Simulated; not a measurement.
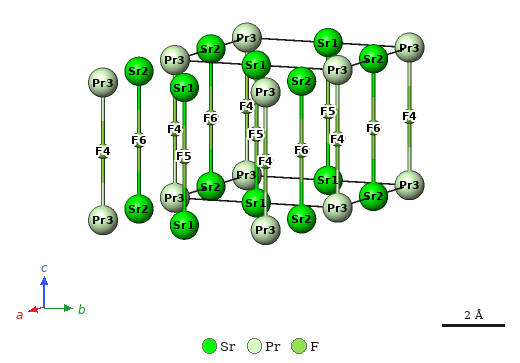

Starting structure of a crystal of Sr2PrF3 (a generated structure, set up in P4/mmm) (coarse preliminary run). Style: ball-and-stick. Shown: the cell of the calculation, repeated 2 × 1 × 1 with one cell outlined, slightly off an axis.

These are results of DFT PBE, scalar-relativistic, plane waves, PAW; 4f electrons in the core of a trivalent norm-conserving potential, not measurements.

Input file:
```yaml
crystal:
  lattice:
    - [5.74510972, 0.0, 0.0]
    - [0.0, 5.74510972, 0.0]
    - [0.0, 0.0, 4.49022948]
  atoms:
    - { symbol: Sr, position: [0.0, 0.5, 0.0] }
    - { symbol: Sr, position: [0.5, 0.0, 0.0] }
    - { symbol: Pr, position: [0.0, 0.0, 0.0] }
    - { symbol: F, position: [0.0, 0.0, 0.5] }
    - { symbol: F, position: [0.0, 0.5, 0.5] }
    - { symbol: F, position: [0.5, 0.0, 0.5] }
basis:
  ecutwfc: 660
kpoints:
  mp_grid: { grid: [4, 4, 4] }
hamiltonian:
  xc: pbe
  pseudopotentials:
    kind: paw
    paw: { Pr: "pseudopotentials/pbe/nc/lanthanide_3plus/Pr.nc.paw" }
scf:
  occupations: { method: gaussian, width: 0.1 }
  lower_state_search: "off"
output:
  forces: true
  stress: true
  eigenvalues: true
relax:
  adjacent_minimum: "off"
  f_tol: 0.04
  max_steps: 70
  cell: { stress_tol: 0.4 }
```

Run as
```bash
dft run input.yaml --threads 1 --pin off --max-ram 2560MiB --backend cpu --events-out ev --progress --plain --runs-dir out
```

Q: What does the optimiser find from here?

A: The atoms keep their places relative to the cell (all moves are under 0.005 Å). The volume changes by +98.6 %, with a = b 5.745 → 8.015 Å (+39.5 %), c 4.490 → 4.582 Å (+2.0 %). Among the contacts that change: Sr1–Pr3 2.873 → 4.007 Å, Sr1–F5 2.245 → 2.291 Å, Pr3–F4 2.245 → 2.291 Å. The space group stays P4/mmm (No. 123). The energy falls by 3.325 eV per cell of the calculation in 8 accepted moves (10 points after the start). All forces vanish by symmetry, so only the cell relaxes. Pressure: 11.77 GPa at the start and 0.02 GPa at the end. The SCF was repeated twice at an unchanged geometry on a basis and grid sized afresh for the cell, which shifted the energy by 0.159 eV per cell of the calculation at most. The run took 3 min on 1 thread of Arm Neoverse V1 (shared host), peak memory 0.7 GiB.

The structure at the end:

```xyz
6
Lattice="8.0147 0.0000 0.0000 0.0000 8.0147 0.0000 0.0000 0.0000 4.5820" Properties=species:S:1:pos:R:3 pbc="T T T"
Sr    8.0147    4.0073    0.0000
Sr    4.0073    8.0147    0.0000
Pr    8.0147    8.0147    0.0000
F     8.0147    8.0147    2.2910
F     8.0147    4.0073    2.2910
F     4.0073    8.0147    2.2910
```

The end point in the same view:

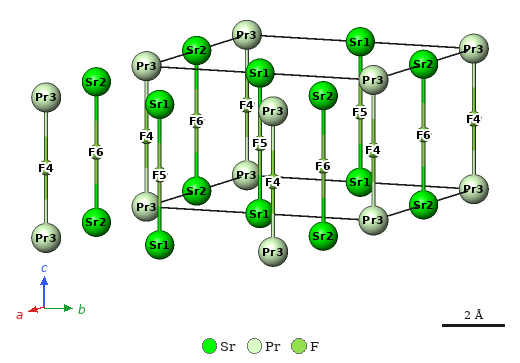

Limits of the set-up: layers or molecules are held without a dispersion correction, so their spacing is unreliable.
